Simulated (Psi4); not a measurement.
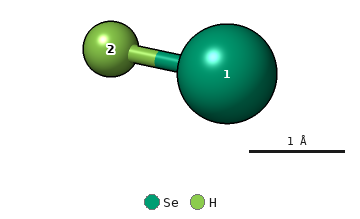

**Figure 1.** The structure (ball-and-stick view, seen at an oblique angle; atoms are numbered from 1 in the order of the input). Bond lengths as drawn: H–Se 1.47 Å.

**Run report: HSe, single-point calculation**

The run: single-point calculation of HSe, multiplicity 2, SMILES [SeH]. Method and program: B3LYP/cc-pVDZ, UKS (Psi4 1.11).

The geometry comes from this level: PBE0-D4/def2-TZVP.

**Log**
```
=> Loading Basis Set <=

    Name: CC-PVDZ
    Role: ORBITAL
    Keyword: BASIS

         ---------------------------------------------------------
                                   SCF
                              UKS Reference
                        1 Threads,   1525 MiB Core
         ---------------------------------------------------------

  ==> Geometry <==

    Molecular point group: c1
    Full point group: C_inf_v

    Geometry (in Angstrom), charge = 0, multiplicity = 2:

       Center              X                  Y                   Z               Mass
    ------------   -----------------  -----------------  -----------------  -----------------
         SE          -0.000000000000    -0.000000000000    -0.018320102514    79.916521800000
         H            0.000000000000     0.000000000000     1.452711358740     1.007825032230

  Running in c1 symmetry.

  Rotational constants: A = ************  B =      7.82727  C =      7.82727 [cm^-1]
  Rotational constants: A = ************  B = 234655.51450  C = 234655.51450 [MHz]
  Nuclear repulsion =   12.230890797834215

  Charge       = 0
  Multiplicity = 2
  Electrons    = 35
  Nalpha       = 18
  Nbeta        = 17

  ==> Algorithm <==

  SCF Algorithm Type is DF.
  DIIS enabled.
  MOM disabled.
  Fractional occupation disabled.
  Guess Type is SAD.
  Energy threshold   = 1.00e-06
  Density threshold  = 1.00e-06
  Integral threshold = 1.00e-12

  ==> Primary Basis <==

  Basis Set: CC-PVDZ
    Blend: CC-PVDZ
    Number of shells: 14
    Number of basis functions: 32
    Number of Cartesian functions: 34
    Spherical Harmonics?: true
    Max angular momentum: 2

  ==> DFT Potential <==

   => LibXC <=

    Version 7.1.2

   => Composite Functional: B3LYP <=

    B3LYP Hyb-GGA Exchange-Correlation Functional

    Deriv               =              1
    GGA                 =           TRUE
    Meta                =          FALSE

    Exchange Hybrid     =           TRUE
    MP2 Hybrid          =          FALSE

   => Exchange Functionals <=

    0.0800   Slater exchange
    0.7200         Becke 88

   => Exact (HF) Exchange <=

    0.2000               HF

   => Correlation Functionals <=

    0.1900   Vosko, Wilk & Nusair (VWN5_RPA)
    0.8100   Lee, Yang & Parr

   => LibXC Density Thresholds  <==

    XC_HYB_GGA_XC_B3LYP:  1.00E-15

   => Molecular Quadrature <=

    Radial Scheme          =       TREUTLER
    Pruning Scheme         =           NONE
    Nuclear Scheme         =       TREUTLER

    Blocking Scheme        =         OCTREE
    BS radius alpha        =              1
    Pruning alpha          =              1
    Radial Points          =             99
    Spherical Points       =            590
    Total Points           =         108033
    Total Blocks           =            860
    Max Points             =            256
    Max Functions          =             32
    Weights Tolerance      =       1.00E-15

   => Loading Basis Set <=

    Name: DEF2-UNIVERSAL-JFIT
    Role: JKFIT
    Keyword: DF_BASIS_SCF

  ==> Integral Setup <==

  DFHelper Memory: AOs need 0.001 GiB; user supplied 1.019 GiB.
  SCF_SUBTYPE=INCORE selected. In-core MEM_DF algorithm will be used.
  Using in-core AOs.

  ==> MemDFJK: Density-Fitted J/K Matrices <==

    J tasked:                   Yes
    K tasked:                   Yes
    wK tasked:                   No
    Memory [MiB]:              1043
    Algorithm:                 Core
    Schwarz Cutoff:           1E-12
    Mask sparsity (%):       0.0000
    Fitting Condition:        1E-10

   => Auxiliary Basis Set <=

  Basis Set: DEF2-UNIVERSAL-JFIT
    Blend: DEF2-UNIVERSAL-JFIT
    Number of shells: 23
    Number of basis functions: 69
    Number of Cartesian functions: 85
    Spherical Harmonics?: true
    Max angular momentum: 4

  Cached 100.0% of DFT collocation blocks in 0.099 [GiB].

  Minimum eigenvalue in the overlap matrix is 4.1703870793E-02.
  Reciprocal condition number of the overlap matrix is 1.4211519785E-02.
    Using symmetric orthogonalization.

  ==> Pre-Iterations <==

  SCF Guess: Superposition of Atomic Densities via on-the-fly atomic UHF (no occupation information).

   -------------------------
    Irrep   Nso     Nmo
   -------------------------
     A         32      32
   -------------------------
    Total      32      32
   -------------------------

  ==> Iterations <==

                           Total Energy        Delta E     RMS |[F,P]|

   @DF-UKS iter SAD: -2395.01465612678203   -2.39501e+03   0.00000e+00
   @DF-UKS iter   1: -2397.15565539807949   -2.14100e+00   2.62314e-02 ADIIS/DIIS
   @DF-UKS iter   2: -2397.27355389492868   -1.17898e-01   2.02994e-02 ADIIS/DIIS
   @DF-UKS iter   3: -2397.43281788526156   -1.59264e-01   1.40860e-03 ADIIS/DIIS
   @DF-UKS iter   4: -2397.43424945962761   -1.43157e-03   4.20404e-04 ADIIS/DIIS
   @DF-UKS iter   5: -2397.43439421687935   -1.44757e-04   4.28444e-05 DIIS
   @DF-UKS iter   6: -2397.43439563225820   -1.41538e-06   6.25873e-06 DIIS
   @DF-UKS iter   7: -2397.43439571274666   -8.04885e-08   1.51559e-06 DIIS
   @DF-UKS iter   8: -2397.43439571916042   -6.41376e-09   2.00575e-07 DIIS
  Energy and wave function converged.

  ==> Post-Iterations <==

   Electrons on quadrature grid:
      Nalpha   =   17.9999999878 ; deviation = -1.217e-08
      Nbeta    =   16.9999999878 ; deviation = -1.219e-08
      Ntotal   =   34.9999999756 ; deviation = -2.437e-08

   @Spin Contamination Metric:   1.932970495E-03
   @S^2 Expected:                7.500000000E-01
   @S^2 Observed:                7.519329705E-01
   @S   Expected:                5.000000000E-01
   @S   Observed:                5.000000000E-01

    Orbital Energies [Eh]
    ---------------------

    Alpha Occupied:

       1A   -453.290376     2A    -57.546973     3A    -51.715959
       4A    -51.712892     5A    -51.710727     6A     -7.721071
       7A     -5.696926     8A     -5.689717     9A     -5.678880
      10A     -2.043227    11A     -2.041837    12A     -2.032875
      13A     -2.027859    14A     -2.026651    15A     -0.704915
      16A     -0.391030    17A     -0.296679    18A     -0.253270

    Alpha Virtual:

      19A      0.008346    20A      0.293783    21A      0.405948
      22A      0.427153    23A      0.456344    24A      0.465462
      25A      0.496465    26A      0.510757    27A      0.511828
      28A      0.547185    29A      0.852845    30A      1.376061
      31A      1.386710    32A      1.876391

    Beta Occupied:

       1A   -453.288975     2A    -57.546093     3A    -51.712203
       4A    -51.711702     5A    -51.710060     6A     -7.718360
       7A     -5.688632     8A     -5.688428     9A     -5.677840
      10A     -2.038162    11A     -2.037028    12A     -2.028177
      13A     -2.027016    14A     -2.024780    15A     -0.670906
      16A     -0.380598    17A     -0.240648

    Beta Virtual:

      18A     -0.172966    19A      0.015759    20A      0.302489
      21A      0.416339    22A      0.461701    23A      0.462280
      24A      0.502724    25A      0.505905    26A      0.552176
      27A      0.554229    28A      0.555498    29A      0.864469
      30A      1.382304    31A      1.385168    32A      1.879097

    Final Occupation by Irrep:
              A
    DOCC [    17 ]
    SOCC [     1 ]
    NA   [    18 ]
    NB   [    17 ]

  @DF-UKS Final Energy: -2397.43439571916042

   => Energetics <=

    Nuclear Repulsion Energy =             12.2308907978342152
    One-Electron Energy =               -3365.2478736626380851
    Two-Electron Energy =                1025.8418266370381389
    DFT Exchange-Correlation Energy =     -70.2592394913945810
    Empirical Dispersion Energy =           0.0000000000000000
    VV10 Nonlocal Energy =                  0.0000000000000000
    Total Energy =                      -2397.4343957191604204

  UHF NO Occupations:
  HONO-2 :   16  A 1.9998449
  HONO-1 :   17  A 1.9992221
  HONO-0 :   18  A 1.0000000
  LUNO+0 :   19  A 0.0007779
  LUNO+1 :   20  A 0.0001551
  LUNO+2 :   21  A 0.0000234
  LUNO+3 :   22  A 0.0000051

Computation Completed

Properties will be evaluated at   0.000000,   0.000000,   0.000000 [a0]

Properties computed using the SCF density matrix

 Multipole Moments:

 ------------------------------------------------------------------------------------
     Multipole            Electronic (a.u.)      Nuclear  (a.u.)        Total (a.u.)
 ------------------------------------------------------------------------------------

 L = 1.  Multiply by 2.5417464519 to convert [e a0] to [Debye]
 Dipole X            :         -0.0000000            0.0000000           -0.0000000
 Dipole Y            :         -0.0000000            0.0000000           -0.0000000
 Dipole Z            :         -1.3050980            1.5681474            0.2630494
 Magnitude           :                                                    0.2630494

 ------------------------------------------------------------------------------------

	total time  =          3 seconds =       0.05 minutes
```

**Standard output**
```
E = -2397.434395719
```

This output came from the following input.

**Input file (calc.py)**
```python
import psi4

psi4.set_memory('1600 MB')
psi4.set_num_threads(1)
psi4.core.set_output_file('run.log', False)

m = psi4.geometry("""
0 2
Se    -0.624700     0.225700    -0.315900
H      0.624700    -0.225700     0.315900
symmetry c1
""")

options = {'basis': 'cc-pVDZ', 'reference': 'uks', 'puream': True, 'scf_type': 'df', 'dft_radial_points': 99, 'dft_spherical_points': 590, 'df_basis_scf': 'def2-universal-jfit', 'maxiter': 150}
psi4.set_options(options)

E, wfn = psi4.energy("b3lyp", return_wfn=True)
print('E =', round(E, 9))
```

Launch command:
```bash
python calc.py
```

**Results in brief**

```csv
quantity,value
outcome,converged
total energy,−2397.434396 hartree
basis functions,32
⟨S²⟩,0.752
dipole moment,0.67 D
hardware,"1 thread of Intel Xeon @ 2.60GHz (Ice Lake), 24 GiB of memory available, shared host"
wall time,4.8 s
peak memory,0.38 GiB
```

**Notes**

These settings are looser than, or depart from, a standard set-up, so the numbers are not reference values for this system. The record of the run, not the program, notes: Coulomb fitting set used for exchange.
